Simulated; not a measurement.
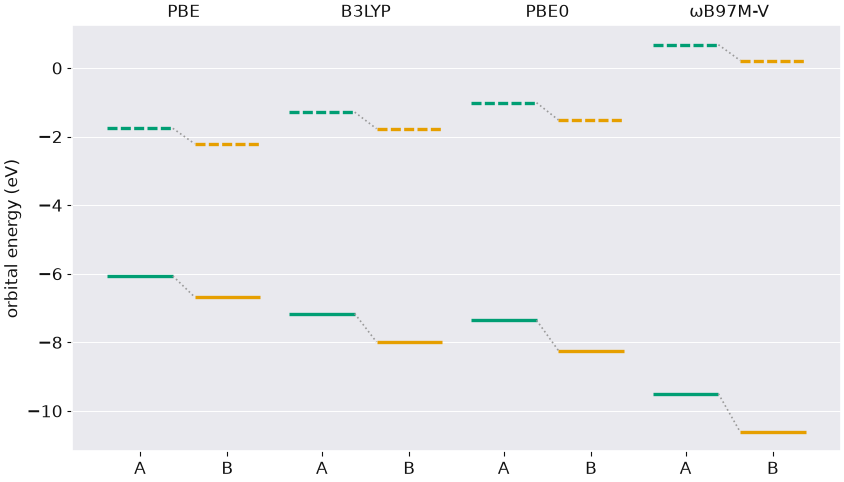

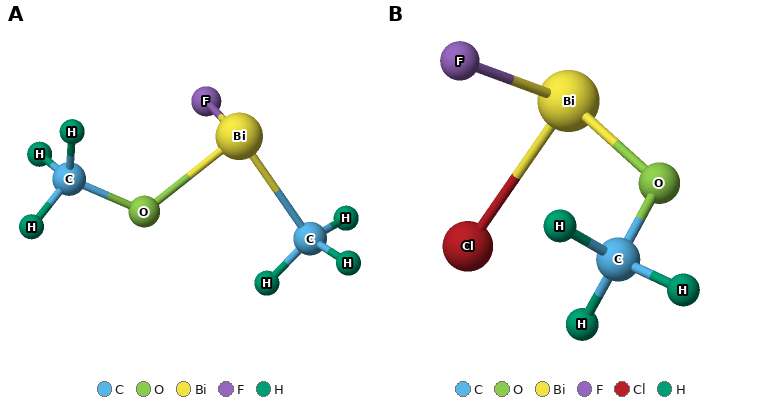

One change: A, C₂H₆BiFO (SMILES C[O][Bi]([CH3])[F]), becomes B, CH₃BiClFO (SMILES C[O][Bi]([F])[Cl]). CH₃ on Bi is replaced by Cl. HOMO (solid) and LUMO (dashed) computed in def2-TZVPP at PBE0-D4/def2-TZVP geometries, both minima by their frequencies, gas phase. Empty levels above zero depend strongly on the basis.

> What does the change do to HOMO and LUMO?

PBE: the HOMO falls by 0.61 eV, the LUMO falls by 0.45 eV, and the separation goes from 4.31 to 4.47 eV. B3LYP: the HOMO falls by 0.83 eV, the LUMO falls by 0.48 eV, and the separation goes from 5.87 to 6.22 eV. PBE0: the HOMO falls by 0.88 eV, the LUMO falls by 0.50 eV, and the separation goes from 6.34 to 6.72 eV. ωB97M-V: the HOMO falls by 1.12 eV, the LUMO falls by 0.46 eV, and the separation goes from 10.18 to 10.84 eV.

> Do the functionals agree on the effect?

They agree on the direction for both levels; the HOMO shift lies between −1.12 and −0.61 eV and the LUMO shift between −0.50 and −0.45 eV, while the separations themselves differ by up to 6.4 eV between functionals.

Known limits of this run: core potentials past krypton; spin-orbit coupling is left out, and with Bi it can shift these values; one conformer of each flexible molecule.
